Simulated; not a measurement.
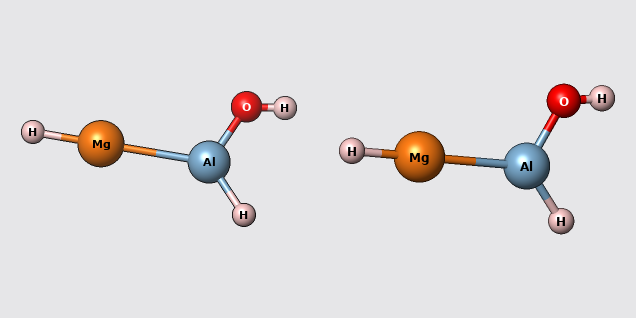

Figure made from data computed with an electronic-structure code.

The same structure drawn twice, from different directions.

> What is the molecular formula?

AlH₃MgO, 6 atoms: 1 aluminium, 3 hydrogen, 1 magnesium and 1 oxygen.

> Write the SMILES.

[OH][AlH][MgH]

> What is the point group of this geometry?

Cs.

The PBE0-D4/def2-TZVP relaxation behind this (6 atoms in its input) needed 23 s of wall time on 2 threads of Arm Neoverse V2. The host was shared, so the time is rough. The program was a development build.
